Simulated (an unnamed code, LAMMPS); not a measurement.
# An extra electron or hole in glassy Na2MgSi3O8 (112 atoms), part 3 of 4

Does an extra electron or hole in glassy Na2MgSi3O8 (112 atoms) stay spread out, or do the atoms trap it?

unnamed code; Kohn-Sham DFT, RPBE, PAW (set soft_2), plane waves.

The cell: 8 Mg, 16 Na, 64 O and 24 Si. The quench rate of 10 K/ps is orders of magnitude faster than experiment. The starting topology of bonds comes from the classical model. Sampling is at Γ alone, for a cell whose shortest periodic width is 11 Å.

So far. Step 3 (Relaxation): The relaxation converged after 14 steps, 11.2 eV below its start, with a largest force component of 0.046 eV/Å. Step 5 (An extra electron, atoms held): An extra electron, atoms held: the energy stands 8.09 eV above that of the reference, with a moment of 0.96 μB.

## Step 6: An extra electron, atoms relaxed

The atoms now respond to the charge; the energy gained comes from screening by the atoms, from trapping if the charge localises, and from any strain left in the reference.

Input file input.yaml:

```yaml
crystal:
  lattice:
    - [11.20281, 0.0, 0.0]
    - [0.0, 11.20281, 0.0]
    - [0.0, 0.0, 11.20281]
  atoms:
    [... the 112 atom lines of step 4 ...]
total_charge: -1
kpoints:
  mp_grid: { grid: [1, 1, 1] }
hamiltonian:
  xc: rpbe
scf:
  occupations: { method: fermi_dirac, width: 0.01 }
  lower_state_search: "off"
output:
  forces: true
magnetization:
  spin_polarized: true
  initial_magnetization: 1
relax:
  f_tol: 0.05
  max_steps: 90
```

On the command line:

```sh
$ dft run input.yaml --threads 4 --pin off --max-ram 8192MiB --backend cpu --events-out ev --progress --plain --runs-dir out
```

Numbers of over 12 decimals in the logs are rounded to 6 here.

Log:

```text
[...]
Crystal: 112 atoms, lattice volume = 1405.986 Å³
Basis set: ecut = 420 eV, 27609 PW (Γ), exchange–correlation on 150×150×150 points (8 copies of the dense FFT grid, shifted against one another)
Bands: 465, of which v1, the nominal top of the filled ones, is band 353 counted from 1 (352 counted from 0)
Symmetry: 1 space group operations
[...]
k-points: 1
[...]
Starting moments: Σ|m| = 1 μB on 112 of 112 sites
[...]
SCF iter   1: F=—  HF=-91174.530672 eV  |F-HF|=—  |Δ(HF+E_count)|=         —  Δρ=4.95e-2 (↑4.86e-2 ↓4.95e-2)  dr2=1.80e2  dr2_m=1.37e-2  M=1.000 μB ∫|m|=1.006 μB  β_m=1.00  ethr=3.10e-3  ⟨swp⟩=6.0  Hψ=3872  notcnv=0  defer=74
[...]
SCF iter  13: F=-91112.907594 eV  HF=-91112.907592 eV  |F-HF|=1.83e-6  |Δ(HF+E_count)|=   1.87e-5  Δρ=6.49e-6 (↑6.49e-6 ↓6.43e-6)  dr2=2.29e-6  dr2_m=4.09e-8  M=0.958 μB ∫|m|=1.014 μB  ethr=1.55e-9  ⟨swp⟩=1.5  Hψ=2160  notcnv=0
SCF 1 converged in 13 iterations: F = -91112.907594 eV  dr2 = 2.29e-6
[...]
relax step   1: F+E_penalty+E_count = -91112.90759410 eV  Δ(F+E_penalty+E_count) = +0.000e0 eV  max|allowed force component| = 1.704e-1 eV/Å  Δτ_max = 0.0000 Å  (13 SCF iters, dr2 threshold 6.25e-5 eV, accepted)
[...]
relax step   2: F+E_penalty+E_count = -91112.92599248 eV  Δ(F+E_penalty+E_count) = -1.840e-2 eV  max|allowed force component| = 1.265e-1 eV/Å  Δτ_max = 0.0313 Å  (8 SCF iters, accepted)
[...]
relax step   3: F+E_penalty+E_count = -91112.93772629 eV  Δ(F+E_penalty+E_count) = -1.173e-2 eV  max|allowed force component| = 7.739e-2 eV/Å  Δτ_max = 0.0336 Å  (9 SCF iters, accepted)
[...]
relax step   4: F+E_penalty+E_count = -91112.93899084 eV  Δ(F+E_penalty+E_count) = -1.265e-3 eV  max|allowed force component| = 8.448e-2 eV/Å  Δτ_max = 0.0182 Å  (8 SCF iters, accepted)
[...]
relax step   5: F+E_penalty+E_count = -91112.94187345 eV  Δ(F+E_penalty+E_count) = -2.883e-3 eV  max|allowed force component| = 4.391e-2 eV/Å  Δτ_max = 0.0183 Å  (6 SCF iters, dr2 threshold 2.67e-6 eV, accepted)
[...]
relax step   6: F+E_penalty+E_count = -91112.94187397 eV  Δ(F+E_penalty+E_count) = -5.164e-7 eV  max|allowed force component| = 4.396e-2 eV/Å  Δτ_max = 0.0000 Å  (4 SCF iters, accepted)
SCF converged after 4 iterations
Magnetization: 0.9957 μB (352.9979 up, 352.0021 down)
Absolute magnetization: 1.0622 μB (∫|ρ↑−ρ↓|, with the PAW one-centre terms)
[...]
Per-site moments (μB) at R_I (Å): [(0.00102542, 0.814168), (0.00164665, 0.862858), (0.0027171, 0.829481), (0.000939374, 0.800074), (0.000876036, 0.793318), [...]
Free energy (F): -91112.941874 eV
[...]
Internal energy: -91112.941568 eV  (E = F + TS)
E sigma→0 (E₀):  -91112.941721 eV
Entropy (-TS):   -0.000306 eV (-0.003 meV/atom)
Fermi energy:    8.022875 eV
[...]
--- Forces (eV/Å), atoms counted from 1 ---
  atom   1  Mg    -0.01000014    -0.00139109    -0.00621493
  atom   2  Mg     0.00282171    -0.00254113     0.00413779
  atom   3  Mg     0.02719332     0.01607241     0.01329946
  atom   4  Mg     0.00240121    -0.00318424     0.00778763
  atom   5  Mg     0.00113984    -0.01053487     0.00187127
  atom   6  Mg    -0.00955383     0.00170661     0.00508632
  atom   7  Mg     0.00423023    -0.01058468     0.00120944
  atom   8  Mg     0.00117825     0.01729821     0.00169698
  atom   9  Na    -0.00503463    -0.00450697    -0.00303956
  atom  10  Na     0.00091946    -0.00034105    -0.00469981
  atom  11  Na    -0.00618153     0.00290994     0.00092022
  atom  12  Na    -0.00603823    -0.00148602    -0.00509425
  atom  13  Na    -0.00030355    -0.00230561     0.00384669
  atom  14  Na    -0.01758141    -0.00637939    -0.00956748
[...]
atom 111  Si     0.00587052    -0.00235110    -0.00588685
  atom 112  Si     0.00566865     0.02468679    -0.00625232
  max |Σ_I F_I| component: 1.85e-4 eV/Å
--- Relaxed structure (6 steps of the walk, 6 accepted, 0 SCFs on fresh bases) ---
  F+E_penalty+E_count = -91112.94187397 eV   max|allowed force component| = 4.396e-2 eV/Å
  atoms:
    - { symbol: Mg, position: [0.492869, 0.629453, 0.191907] }
    - { symbol: Mg, position: [0.563185, 0.046030, 0.380649] }
    - { symbol: Mg, position: [0.375966, 0.043994, 0.606105] }
    - { symbol: Mg, position: [0.245124, 0.793863, 0.783877] }
[...]
- { symbol: Si, position: [0.719335, 0.201297, 0.256212] }
```

Elapsed: 59 s, on 4 threads of AMD EPYC 9R45, shared host; peak memory 3.4 GiB.

The relaxation converged after 6 steps, 0.0343 eV below its start, with a largest force component of 0.044 eV/Å.

An extra electron, atoms relaxed: the energy stands 8.06 eV above that of the reference, with a moment of 1.00 μB.

## Step 7: An extra electron, levels at the relaxed geometry

A single point at the new geometry gives levels and spin density.

Input file input.yaml:

```yaml
crystal:
  lattice:
    - [11.20281, 0.0, 0.0]
    - [0.0, 11.20281, 0.0]
    - [0.0, 0.0, 11.20281]
  atoms:
    - { symbol: Mg, position: [0.49287, 0.62945, 0.19191] }
    - { symbol: Mg, position: [0.56319, 0.04603, 0.38065] }
    - { symbol: Mg, position: [0.37597, 0.04399, 0.6061] }
    - { symbol: Mg, position: [0.24512, 0.79386, 0.78388] }
    - { symbol: Mg, position: [0.7032, 0.80384, 0.31725] }
    - { symbol: Mg, position: [0.48528, 0.63212, 0.68062] }
    [... 100 atom lines left out ...]
    - { symbol: Si, position: [0.79878, 0.53446, 0.35163] }
    - { symbol: Si, position: [0.88272, 0.95842, 0.87753] }
    - { symbol: Si, position: [0.00126, 0.96327, 0.29155] }
    - { symbol: Si, position: [0.8179, 0.50191, 0.90138] }
    - { symbol: Si, position: [0.61986, 0.37189, 0.75786] }
    - { symbol: Si, position: [0.71933, 0.2013, 0.25621] }
total_charge: -1
kpoints:
  mp_grid: { grid: [1, 1, 1] }
hamiltonian:
  xc: rpbe
scf:
  occupations: { method: fermi_dirac, width: 0.01 }
  lower_state_search: "off"
output:
  forces: true
  stress: true
  populations: intrinsic
  dos:
    method: { smearing: { sigma: 0.08 } }
    de: 0.1
    projected: { site_lists: { Mg: [Mg], Na: [Na], O: [O], Si: [Si] } }
  eigenvalues: true
  write_density: true
  write_potential: true
  volumetric_format: npy
magnetization:
  spin_polarized: true
  initial_magnetization: 1
```

Log:

```text
[...]
Crystal: 112 atoms, lattice volume = 1405.986 Å³
Basis set: ecut = 420 eV, 27609 PW (Γ), exchange–correlation on 150×150×150 points (8 copies of the dense FFT grid, shifted against one another)
Bands: 465, of which v1, the nominal top of the filled ones, is band 353 counted from 1 (352 counted from 0)
Symmetry: 1 space group operations
[...]
k-points: 1
[...]
Starting moments: Σ|m| = 1 μB on 112 of 112 sites
[...]
SCF iter   1: F=—  HF=-91174.047301 eV  |F-HF|=—  |Δ(HF+E_count)|=         —  Δρ=4.94e-2 (↑4.86e-2 ↓4.94e-2)  dr2=1.79e2  dr2_m=1.52e-2  M=1.000 μB ∫|m|=1.006 μB  β_m=1.00  ethr=3.10e-3  ⟨swp⟩=6.0  Hψ=3838  notcnv=0  defer=72
[...]
SCF iter  16: F=-91112.941863 eV  HF=-91112.941863 eV  |F-HF|=7.49e-9  |Δ(HF+E_count)|=   1.41e-7  Δρ=7.22e-7 (↑6.30e-7 ↓7.22e-7)  dr2=2.58e-8  dr2_m=4.04e-10  M=0.996 μB ∫|m|=1.061 μB  ethr=1.07e-11  ⟨swp⟩=7.0  Hψ=5561  notcnv=0
SCF 1 converged in 16 iterations: F = -91112.941863 eV  dr2 = 2.58e-8
[...]
SCF converged after 16 iterations
Magnetization: 0.9957 μB (352.9979 up, 352.0021 down)
Absolute magnetization: 1.0622 μB (∫|ρ↑−ρ↓|, with the PAW one-centre terms)
[...]
Per-site moments (μB) at R_I (Å): [(0.00102567, 0.814181), (0.001647, 0.862891), (0.00271706, 0.829467), (0.000939456, 0.800097), (0.000876078, 0.793297), [...]
Free energy (F): -91112.941863 eV
[...]
Internal energy: -91112.941557 eV  (E = F + TS)
E sigma→0 (E₀):  -91112.941710 eV
Entropy (-TS):   -0.000306 eV (-0.003 meV/atom)
Fermi energy:    8.022932 eV
[...]
--- Forces (eV/Å), atoms counted from 1 ---
  atom   1  Mg    -0.00997237    -0.00068220    -0.00668181
  atom   2  Mg     0.00241679    -0.00265662     0.00383774
  atom   3  Mg     0.02688177     0.01603083     0.01339251
  atom   4  Mg     0.00301495    -0.00310934     0.00766554
  atom   5  Mg     0.00084642    -0.01048497     0.00070937
  atom   6  Mg    -0.00860717     0.00173293     0.00423732
  atom   7  Mg     0.00517780    -0.01122520     0.00078650
  atom   8  Mg     0.00169695     0.01727016     0.00148665
  atom   9  Na    -0.00504108    -0.00450609    -0.00298186
  atom  10  Na     0.00068415    -0.00019104    -0.00497133
  atom  11  Na    -0.00630190     0.00282739     0.00087806
  atom  12  Na    -0.00640152    -0.00121077    -0.00475672
  atom  13  Na    -0.00027477    -0.00230039     0.00382905
  atom  14  Na    -0.01771514    -0.00650954    -0.00956813
[...]
atom 111  Si     0.00848600    -0.00450777    -0.00558954
  atom 112  Si     0.00944312     0.02333261    -0.00569298
  max |Σ_I F_I| component: 1.79e-4 eV/Å
--- Stress (GPa, compression-positive) ---
        4.580378       1.021529       0.280735
        1.021530       2.746315       1.156015
        0.280735       1.156014       3.806435
  P = ⅓ Tr σ = 3.7110 GPa (37.110 kbar)
--- Band table (eV) ---
[...]
--- intrinsic populations: 112 sites ---
  site symbol       q [e]    m [muB]
     0     Mg      8.3624     0.0058
     1     Mg      8.3729     0.0058
     2     Mg      8.3880     0.0178
[...]
111     Si      2.4450     0.0020
  spilling = 0.000000 (of n_electrons = 705.000000)
```

It took 28 s on 4 threads; peak memory 3.5 GiB; 1.8 min of CPU time.

An extra electron, levels at the relaxed geometry: the energy stands 8.06 eV above that of the reference, with a moment of 1.00 μB.

The levels nearest the highest filled one (over half full), pooled over k-points and spins:

```csv
level less the highest filled one (eV),occupation
-2.94,1
-2.82,1
-2.82,1
0,0.998
0.123,0.002
1.32,0
1.48,0
1.57,0
```

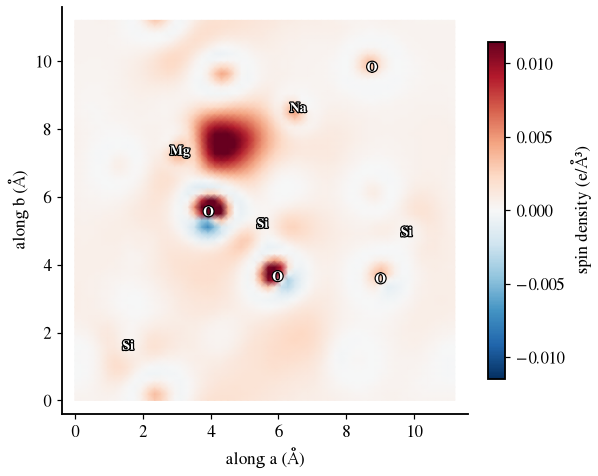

Spin density in the ab plane at fractional z = 0.520, with atoms of Mg and Na and O and Si within 0.2 Å of it. The map starts off the cell's origin, so that atoms lie inside it.

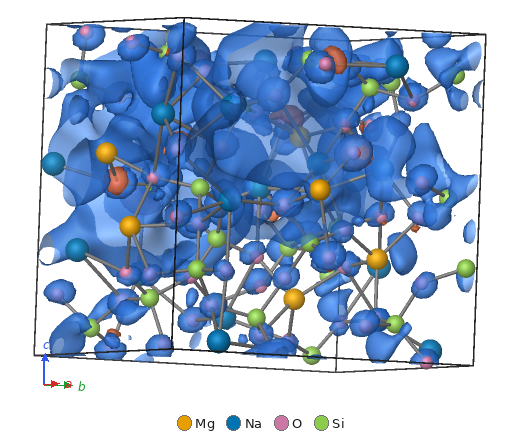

Surfaces of spin density = ±0.0012 e/Å³, which hold about 50 % of the integral of its size. The two colours are the two signs. Bonds to atoms that aren't drawn are left out.

## Step 8: Neutral at the geometry of the electron

The neutral cell at the new geometry gives the energy of that geometry without the charge.

Input file input.yaml:

```yaml
crystal:
  lattice:
    - [11.20281, 0.0, 0.0]
    - [0.0, 11.20281, 0.0]
    - [0.0, 0.0, 11.20281]
  atoms:
    [... the 112 atom lines of step 7 ...]
kpoints:
  mp_grid: { grid: [1, 1, 1] }
hamiltonian:
  xc: rpbe
scf:
  occupations: { method: fixed }
output:
  forces: true
  stress: true
  populations: intrinsic
  dos:
    method: { smearing: { sigma: 0.08 } }
    de: 0.1
    projected: { site_lists: { Mg: [Mg], Na: [Na], O: [O], Si: [Si] } }
  eigenvalues: true
```

Log:

```text
[...]
Crystal: 112 atoms, lattice volume = 1405.986 Å³
Basis set: ecut = 420 eV, 27609 PW (Γ), exchange–correlation on 150×150×150 points (8 copies of the dense FFT grid, shifted against one another)
Bands: 464, of which v1, the nominal top of the filled ones, is band 352 counted from 1 (351 counted from 0)
Symmetry: 1 space group operations
[...]
k-points: 1
[...]
SCF iter   1: F=—  HF=-91121.023937 eV  |F-HF|=—  |Δ(HF+E_count)|=         —  Δρ=4.95e-3  dr2=3.91e-1  ethr=1.77e-3  ⟨swp⟩=5.0  Hψ=1587  notcnv=0  defer=109
[...]
SCF iter  10: F=-91120.948687 eV  HF=-91120.948687 eV  |F-HF|=6.64e-9  |Δ(HF+E_count)|=   6.65e-8  Δρ=2.18e-6  dr2=5.82e-8  ethr=1.42e-11  ⟨swp⟩=17.0  Hψ=2729  notcnv=0
SCF 1 converged in 10 iterations: F = -91120.948687 eV  dr2 = 5.82e-8
[...]
SCF converged after 10 iterations
Free energy (F): -91120.948687 eV
[...]
Internal energy: -91120.948687 eV  (E = F + TS)
E sigma→0 (E₀):  -91120.948687 eV
Fermi energy:    5.276362 eV
[...]
--- Forces (eV/Å), atoms counted from 1 ---
  atom   1  Mg    -0.01628855     0.02321305    -0.01967634
  atom   2  Mg    -0.00228477    -0.00715711    -0.03543820
  atom   3  Mg     0.13869874    -0.03557561    -0.00160801
  atom   4  Mg     0.03019835    -0.01985444     0.09766979
  atom   5  Mg    -0.02116130    -0.01634576    -0.02771319
  atom   6  Mg     0.01595478     0.02471459    -0.02599707
  atom   7  Mg    -0.27673457     0.10759878    -0.27023143
  atom   8  Mg     0.06222481     0.06740707     0.18422441
  atom   9  Na    -0.05874338    -0.12500478     0.02676299
  atom  10  Na     0.11203493     0.06876607    -0.03887501
  atom  11  Na    -0.01010684    -0.00608202     0.00695549
  atom  12  Na    -0.06292612     0.02980533    -0.02909010
  atom  13  Na     0.00701921     0.03485102     0.04411350
  atom  14  Na    -0.03026995    -0.05545720    -0.01860690
[...]
atom 111  Si    -0.11275844    -0.01506645    -0.02595311
  atom 112  Si    -0.04347025    -0.00273950    -0.02260922
  max |Σ_I F_I| component: 8.28e-5 eV/Å
--- Stress (GPa, compression-positive) ---
        4.447972       1.136175       0.278804
        1.136177       2.477518       1.177410
        0.278803       1.177409       3.708067
  P = ⅓ Tr σ = 3.5445 GPa (35.445 kbar)
--- Band table (eV) ---
[...]
--- intrinsic populations: 112 sites ---
  site symbol       q [e]
     0     Mg      8.3552
     1     Mg      8.3662
     2     Mg      8.3703
[...]
111     Si      2.4409
  spilling = 0.000000 (of n_electrons = 704.000000)
```

Elapsed: 9.8 s, on 4 threads; peak memory 2.1 GiB; 36 s of CPU time.

Neutral at the geometry of the electron: the energy stands 0.0538 eV above that of the reference.

## Step 9: An extra hole, atoms held

The electron count changes by one with the atoms held: a vertical process, on a uniform background, with spin and a narrow Fermi–Dirac smearing. Its energy against the neutral cell hangs on the program's zero of potential.

input.yaml: that of step 8 with these lines changed.

```diff
@@ -6,3 +6,4 @@
   atoms:
-    [... the 112 atom lines of step 7 ...]
+    [... the 112 atom lines of step 4 ...]
+total_charge: 1
 kpoints:
@@ -12,3 +13,4 @@
 scf:
-  occupations: { method: fixed }
+  occupations: { method: fermi_dirac, width: 0.01 }
+  lower_state_search: "off"
 output:
@@ -22 +24,7 @@
   eigenvalues: true
+  write_density: true
+  write_potential: true
+  volumetric_format: npy
+magnetization:
+  spin_polarized: true
+  initial_magnetization: 1
```

Log:

```text
[...]
Crystal: 112 atoms, lattice volume = 1405.986 Å³
Basis set: ecut = 420 eV, 27609 PW (Γ), exchange–correlation on 150×150×150 points (8 copies of the dense FFT grid, shifted against one another)
Bands: 464, of which v1, the nominal top of the filled ones, is band 352 counted from 1 (351 counted from 0)
Symmetry: 1 space group operations
[...]
k-points: 1
[...]
Starting moments: Σ|m| = 1 μB on 112 of 112 sites
[...]
SCF iter   1: F=—  HF=-91192.498367 eV  |F-HF|=—  |Δ(HF+E_count)|=         —  Δρ=5.30e-2 (↑5.15e-2 ↓5.30e-2)  dr2=1.98e2  dr2_m=4.14e-1  M=1.000 μB ∫|m|=1.055 μB  β_m=1.00  ethr=3.10e-3  ⟨swp⟩=7.0  Hψ=3880  notcnv=0  defer=71
[...]
SCF iter   2: F=—  HF=-91149.852091 eV  |F-HF|=—  |Δ(HF+E_count)|=         —  Δρ=3.25e-2 (↑3.05e-2 ↓3.25e-2)  dr2=7.91e1  dr2_m=3.56e-1  M=0.227 μB ∫|m|=0.411 μB  β_m=0.30  ethr=3.10e-3  ⟨swp⟩=3.0  Hψ=1690  notcnv=0  defer=212
[...]
spin=Collinear: Kerker preconditioning applied to the charge; magnetization (m = ρ↑ − ρ↓) channel mixes plain (no charge-response kernel on spin).
SCF iter   3: F=—  HF=-91141.879981 eV  |F-HF|=—  |Δ(HF+E_count)|=    7.97e0  Δρ=2.34e-2 (↑2.26e-2 ↓2.34e-2)  dr2=5.38e1  dr2_m=1.68e-1  M=0.602 μB ∫|m|=0.727 μB  β_m=0.30  ethr=3.10e-3  ⟨swp⟩=2.0  Hψ=1080  notcnv=0  defer=212
SCF iter   4: F=—  HF=-91134.929489 eV  |F-HF|=—  |Δ(HF+E_count)|=    6.95e0  Δρ=1.98e-2 (↑1.38e-2 ↓1.98e-2)  dr2=3.28e1  dr2_m=6.75e-1  M=0.941 μB ∫|m|=1.081 μB  β_m=0.30  ethr=3.10e-3  ⟨swp⟩=3.0  Hψ=1116  notcnv=0  defer=212
[...]
SCF iter  15: F=—  HF=-91125.707764 eV  |F-HF|=—  |Δ(HF+E_count)|=   2.97e-3  Δρ=5.24e-3 (↑1.51e-3 ↓5.24e-3)  dr2=9.49e-1  dr2_m=6.31e-2  M=1.000 μB ∫|m|=1.112 μB  β_m=0.30  ethr=2.34e-4  ⟨swp⟩=2.0  Hψ=1089  notcnv=0  defer=210
[...]
spin-set hold released at iteration 15 (site moments' squared step at or under half its running peak, from the soft ceiling on): the magnetisation degrees of freedom join the quasi-Newton model from the next iteration; the mixer history was flushed
SCF iter  16: F=—  HF=-91125.727989 eV  |F-HF|=—  |Δ(HF+E_count)|=   2.02e-2  Δρ=1.08e-2 (↑1.02e-3 ↓1.08e-2)  dr2=2.54e0  dr2_m=3.74e-1  M=1.000 μB ∫|m|=1.162 μB  β_m=0.17  ethr=1.35e-4  ⟨swp⟩=2.0  Hψ=1118  notcnv=0  defer=210  recentre
SCF iter  17: F=—  HF=-91125.682740 eV  |F-HF|=—  |Δ(HF+E_count)|=   4.52e-2  Δρ=4.23e-3 (↑1.08e-3 ↓4.23e-3)  dr2=5.74e-1  dr2_m=4.58e-2  M=1.000 μB ∫|m|=1.100 μB  β_m=0.17  ethr=1.35e-4  ⟨swp⟩=2.0  Hψ=1110  notcnv=0  defer=210
[...]
SCF iter  47: F=-91125.651765 eV  HF=-91125.651766 eV  |F-HF|=5.16e-8  |Δ(HF+E_count)|=   2.12e-9  Δρ=1.45e-6 (↑1.65e-7 ↓1.45e-6)  dr2=6.15e-8  dr2_m=6.66e-9  M=1.000 μB ∫|m|=1.109 μB  β_m=0.43  ethr=1.42e-11  ⟨swp⟩=18.0  Hψ=7249  notcnv=0
SCF iter  48: F=-91125.651766 eV  HF=-91125.651766 eV  |F-HF|=4.07e-9  |Δ(HF+E_count)|=   1.02e-9  Δρ=3.78e-7 (↑9.18e-8 ↓3.78e-7)  dr2=5.43e-9  dr2_m=4.49e-10  M=1.000 μB ∫|m|=1.109 μB  ethr=8.75e-12  ⟨swp⟩=5.0  Hψ=4069  notcnv=0
SCF 1 converged in 48 iterations: F = -91125.651766 eV  dr2 = 5.43e-9
[...]
SCF converged after 48 iterations
Magnetization: 1.0000 μB (352.0000 up, 351.0000 down)
Absolute magnetization: 1.1095 μB (∫|ρ↑−ρ↓|, with the PAW one-centre terms)
[...]
Per-site moments (μB) at R_I (Å): [(0.00024093, 0.813641), (-9.591402470115942e-5, 0.862360), (2.654727729988146e-6, 0.826224), (-0.000754674, 0.801486), (2.4918691450749584e-5, 0.793329), [...]
Free energy (F): -91125.651766 eV
[...]
Internal energy: -91125.640552 eV  (E = F + TS)
E sigma→0 (E₀):  -91125.646159 eV
Entropy (-TS):   -0.011213 eV (-0.100 meV/atom)
Fermi energy:    4.289908 eV
[...]
Σ components = -91125.651766   (vs F -91125.651766, Δ=0.00e0)
--- Forces (eV/Å), atoms counted from 1 ---
  atom   1  Mg     0.31690715    -0.22962344     0.21388301
  atom   2  Mg    -0.04165212     0.02168226     0.28433944
  atom   3  Mg    -0.00948437     0.15472618    -0.02557644
  atom   4  Mg    -0.24324031     0.65433152    -0.18358809
[...]
atom 112  Si    -0.70073414     0.39953701     0.21001874
  max |Σ_I F_I| component: 2.78e-4 eV/Å
--- Stress (GPa, compression-positive) ---
        5.077079       1.281819       0.382105
        1.281821       3.043702       1.285474
        0.382105       1.285473       4.445715
  P = ⅓ Tr σ = 4.1888 GPa (41.888 kbar)
--- Band table (eV) ---
[...]
--- intrinsic populations: 112 sites ---
  site symbol       q [e]    m [muB]
     0     Mg      8.3516    -0.0003
     1     Mg      8.3636    -0.0005
     2     Mg      8.3682    -0.0000
[...]
111     Si      2.4199    -0.0087
  spilling = 0.000000 (of n_electrons = 703.000000)
```

It took 44 s on 4 threads; peak memory 3.5 GiB; 2.8 min of CPU time.

An extra hole, atoms held: the energy stands 4.65 eV below that of the reference, with a moment of 1.00 μB.

The levels nearest the highest filled one (over half full), pooled over k-points and spins:

```csv
level less the highest filled one (eV),occupation
-0.212,1
-0.195,1
-0.0539,0.999
0,0.757
0.0227,0.244
3.92,0
3.92,0
5.40,0
```

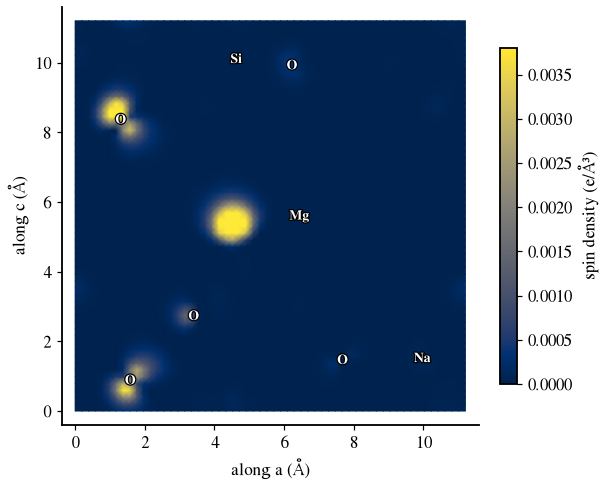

Spin density in the ac plane at fractional y = 0.483, with atoms of Mg and Na and O and Si within 0.2 Å of it. The map starts off the cell's origin, so that atoms lie inside it.

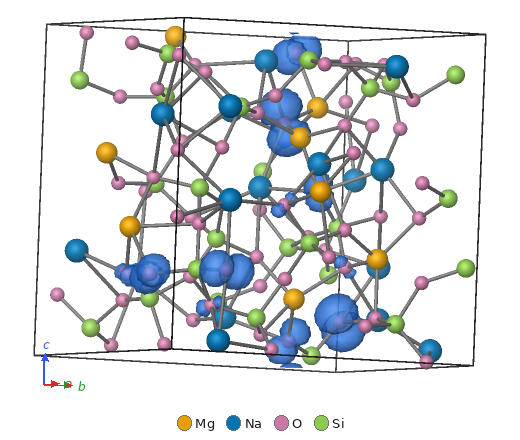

Surface of spin density = 0.016 e/Å³, which holds about 70 % of the integral of its size.

## Step 10: An extra hole, atoms relaxed

The atoms now respond to the charge; the energy gained comes from screening by the atoms, from trapping if the charge localises, and from any strain left in the reference.

Input and log are left out; they have the form of those shown for this kind of step.

It took 2.7 min on 4 threads of AMD EPYC 9R45, shared host; peak memory 3.4 GiB; 10 min of CPU time.

The relaxation converged after 10 steps, 0.341 eV below its start, with a largest force component of 0.035 eV/Å.

An extra hole, atoms relaxed: the energy stands 4.99 eV below that of the reference, with a moment of 1.00 μB.

[end of part 3 of 4]

[Logs are printed without paths, hosts, clocks, repeated set-up lines and the standing remarks that a program may print on its own settings, such as how far it seeks lower states.]

[Hosts, paths, dates, database ids (printed as entryN), source tags and the programs' standing remarks are cut or masked in the printed files.]
